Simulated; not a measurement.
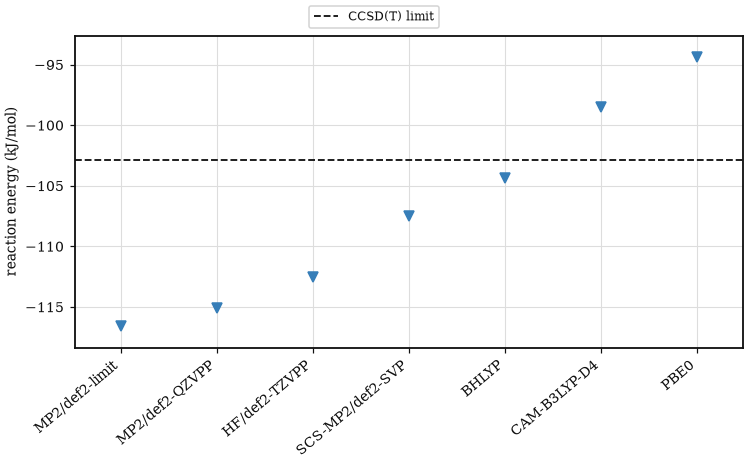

Electronic reaction energy of AlSi₂H₆Cl ([AlH2][SiH]([SiH3])Cl) + CH₅BTe (CB[TeH]) → CH₆AlBTe (CB[Te][AlH2]) + Si₂H₅Cl ([SiH3][SiH2]Cl) (SMILES in brackets) at several levels (functionals in def2-TZVPP unless a basis is named), isolated molecules at PBE0-D4 triple-zeta geometries, minima by their frequencies, no zero-point or thermal terms. The line is frozen-core CCSD(T) at the basis limit (MP2 extrapolated from triple and quadruple zeta, plus CCSD(T) less MP2 in a smaller set). No dispersion term is added to BHLYP and PBE0. The distance of MP2/def2-QZVPP and SCS-MP2/def2-SVP to the limit includes basis error. Core potentials past Kr.

Question: Which level comes closest to the line (CCSD(T) limit), and which misses most?

Answer: Closest BHLYP (−104.4 kJ/mol), against −102.9 kJ/mol; farthest MP2/def2-limit (−116.6 kJ/mol).

Question: What range do the values span, the line included?

Answer: From −116.6 kJ/mol (MP2/def2-limit) to −94.4 kJ/mol (PBE0).

Note: outer-core shells are correlated without core-valence functions, which makes the correlated values less sure; spin-orbit coupling is left out, and with Te it can shift these values; one conformer of each flexible molecule.
